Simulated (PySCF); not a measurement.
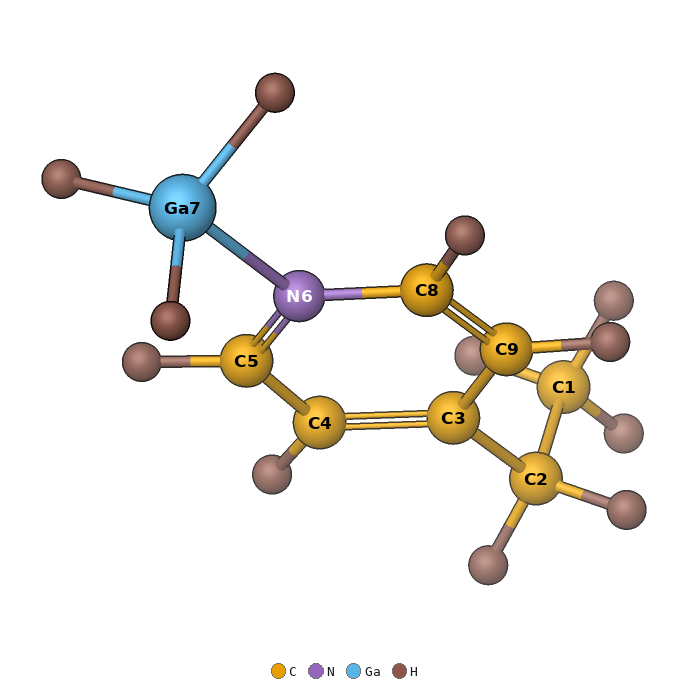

Distant atoms are faded towards the background colour. The computed structure is the end point of a PBE0-D3(BJ)/def2-SVP optimisation. No frequency run is at hand to confirm it as a minimum.

How is the 6-membered ring C3–C4–C5–N6–C8–C9 puckered?

Answer. It is planar. The Cremer–Pople amplitude Q is 0.00 Å.

Give the torsion angles round the ring, beginning with the bond from its second to its third atom.

Answer. 0°, 0°, 0°, 0°, 0°, 0°.

The PBE0-D3(BJ)/def2-SVP geometry optimisation behind this (21 atoms in its input) took 3.5 min of wall time on one thread of Arm Neoverse V2, with a peak memory of 1.2 GiB. The host was shared, so the time is rough.
